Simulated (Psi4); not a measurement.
# Two attempts at C3H2O+ (SMILES [CH2+][C]=C=O)

Wanted: the energy in a field of C3H2O+, U-revPBE0/cc-pCVTZ (density fitting, dipole perturbation λ (added as +λ·μ, a field of −λ) (0, -0.005, 0) a.u.).

The calculation is run with Psi4 1.11.

4 further runs of the same task are left out: 3 that didn't finish, 1 set aside as unsound or not needed.

## 1. The structure to begin with

C3H2O+ has 6 atoms, charge +1, and is taken as a doublet. As SMILES, `[CH2+][C]=C=O`. The coordinates come from a GFN2-xTB relaxation.

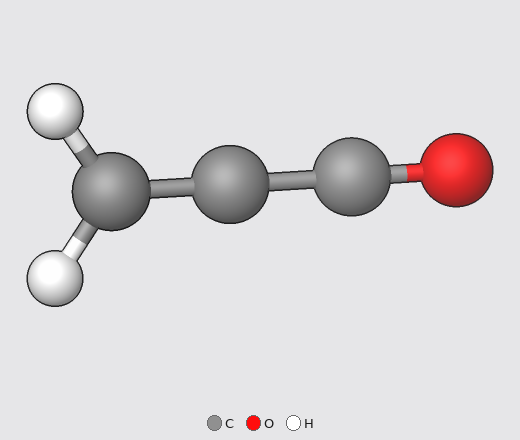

Viewed from a chosen angle; carbon grey, oxygen red, hydrogen white.

## 2. First attempt

calc.py

```python
import psi4

psi4.set_memory('1600 MB')
psi4.set_num_threads(1)
psi4.set_output_file('c3h2o.out', False)

molecule = psi4.geometry("""
2 2
C     -0.56718240     1.84701831    -0.56852410
C      0.11158833    -0.37760507     0.11820237
C      0.81375386    -2.65635022     0.81817582
O      1.41984572    -4.61592062     1.42003470
H      0.50952685     3.02210671    -1.89019856
H     -2.28751347     2.78073199     0.10230977
units bohr
symmetry c1
no_reorient
no_com
""")

psi4.set_options(dict(basis='cc-pCVTZ', reference='uks', perturb_h=True, perturb_with='dipole', perturb_dipole=[0.0, -0.005, 0.0]))

E = psi4.energy("revpbe0", molecule=molecule)
print('E =', round(E, 9))
```

On the command line:

```sh
$ python calc.py
```

c3h2o.out:

```text
-----------------------------------------------------------------------
                               Psi4 1.11 release

    h
    h
    h

    -----------------------------------------------------------------------

    Memory:     1.5 GiB
    Threads:    1
                ecpint, einsums, f̶o̶r̶t̶e̶, gauxc, gcp, g̶d̶m̶a̶, geometric, g̶p̶u̶_̶d̶f̶c̶c̶,
                i̶n̶t̶e̶g̶r̶a̶t̶o̶r̶x̶x̶, i̶p̶i̶, libefp, m̶d̶i̶, m̶p̶2̶d̶, m̶r̶c̶c̶, ooo,
                o̶p̶e̶n̶f̶e̶r̶m̶i̶o̶n̶p̶s̶i̶4̶, pcmsolver, p̶s̶i̶4̶f̶o̶c̶k̶c̶i̶, p̶s̶i̶x̶a̶s̶,
                p̶y̶e̶i̶n̶s̶u̶m̶s̶, r̶e̶s̶p̶, s̶i̶m̶i̶n̶t̶, s̶n̶s̶m̶p̶2̶,
                v̶2̶r̶d̶m̶_̶c̶a̶s̶s̶c̶f̶
```

On the terminal:

```text
Traceback (most recent call last):
  File "calc.py", line 7, in <module>
    molecule = psi4.geometry("""
qcelemental.exceptions.ValidationError: Inconsistent or unspecified chg/mult: sys chg: None, frag chg: [2.0], sys mult: None, frag mult: [2]
```

Wall time 2.1 s (1 thread of Intel Xeon 6975P-C (Granite Rapids), shared host); peak memory 0.13 GiB.

## 3. What went wrong

The input was rejected.

The log says `qcelemental.exceptions.ValidationError: Inconsistent or unspecified chg/mult: sys chg: None, frag chg: [2.0], sys mult: None, frag mult: [2]`. The fault: charge and multiplicity as typed don't fit the electron count or the species meant. To mend it: charge 1 in place of 2. That is the species meant; for the charge typed, the multiplicity would have to change.

## 4. Try two

job.py

```python
import psi4

psi4.set_memory('1600 MB')
psi4.set_num_threads(1)
psi4.set_output_file('psi4.out', False)

m = psi4.geometry("""
1 2
C     -0.56718240     1.84701831    -0.56852410
C      0.11158833    -0.37760507     0.11820237
C      0.81375386    -2.65635022     0.81817582
O      1.41984572    -4.61592062     1.42003470
H      0.50952685     3.02210671    -1.89019856
H     -2.28751347     2.78073199     0.10230977
units au
symmetry c1
no_reorient
no_com
""")

psi4.set_options({
    'basis': 'cc-pCVTZ',
    'reference': 'uks',
    'perturb_h': True,
    'perturb_with': 'dipole',
    'perturb_dipole': [0.0, -0.005, 0.0],
})

e = psi4.energy('revpbe0')
print(f'total energy {e:.8f} hartree = {e * 27.211386:.5f} eV')
```

On the command line:

```sh
$ python job.py
```

psi4.out:

```text
[...]
  Running in c1 symmetry.
[...]
  Nuclear repulsion =   89.430403809024895
[...]
  Multiplicity = 2
[...]
  Nalpha       = 14
  Nbeta        = 13
[...]
    Number of basis functions: 200
[...]
   @DF-UKS iter   1:  -190.20735938527304   -1.68894e-01   2.51010e-03 DIIS/ADIIS
[...]
   @DF-UKS iter  11:  -190.31149623873011   -3.07846e-07   3.65651e-07 DIIS
[...]
   @S^2 Observed:                7.637856200E-01
[...]
    Orbital Energies [Eh]
    ---------------------
    Alpha Occupied:
       1A    -19.590795     2A    -10.657432     3A    -10.579350
       4A    -10.554633     5A     -1.463719     6A     -1.135410
       7A     -1.015177     8A     -0.826018     9A     -0.792097
      10A     -0.788498    11A     -0.767259    12A     -0.731011
      13A     -0.606905    14A     -0.552080
    Alpha Virtual:
      15A     -0.355464    16A     -0.226990    17A     -0.139917
      18A     -0.131729    19A     -0.124362    20A     -0.050455
      21A     -0.025420    22A      0.014078    23A      0.051060
      24A      0.053655    25A      0.074904    26A      0.129127
[...]
  @DF-UKS Final Energy:  -190.31149623873011
   => Energetics <=
    Nuclear Repulsion Energy =             89.4304038090248952
    One-Electron Energy =                -426.3015919059677117
    Two-Electron Energy =                 165.6623022703150809
    DFT Exchange-Correlation Energy =     -19.1026104121023508
    Empirical Dispersion Energy =           0.0000000000000000
    VV10 Nonlocal Energy =                  0.0000000000000000
    Total Energy =                       -190.3114962387301148
[...]
 Multipole Moments:
 ------------------------------------------------------------------------------------
     Multipole            Electronic (a.u.)      Nuclear  (a.u.)        Total (a.u.)
 ------------------------------------------------------------------------------------
 L = 1.  Multiply by 2.5417464519 to convert [e a0] to [Debye]
 Dipole X            :        -11.7804558           11.7297379           -0.0507179
 Dipole Y            :         38.4942386          -38.2461481            0.2480905
 Dipole Z            :        -11.8305952           11.7795133           -0.0510818
 Magnitude           :                                                    0.2583225
[...]
```

Standard output:

```text
total energy -190.31149624 hartree = -5178.63958 eV
```

It took 18 s on 1 thread of Intel Xeon 6975P-C (Granite Rapids), shared host; peak memory 0.8 GiB.

## 5. Summary of results

Level: U-revPBE0/cc-pCVTZ (density fitting, dipole perturbation λ (added as +λ·μ, a field of −λ) (0, -0.005, 0) a.u.).

```
    quantity          value
total energy  -190.31150 Eh
        ⟨S²⟩          0.764
```
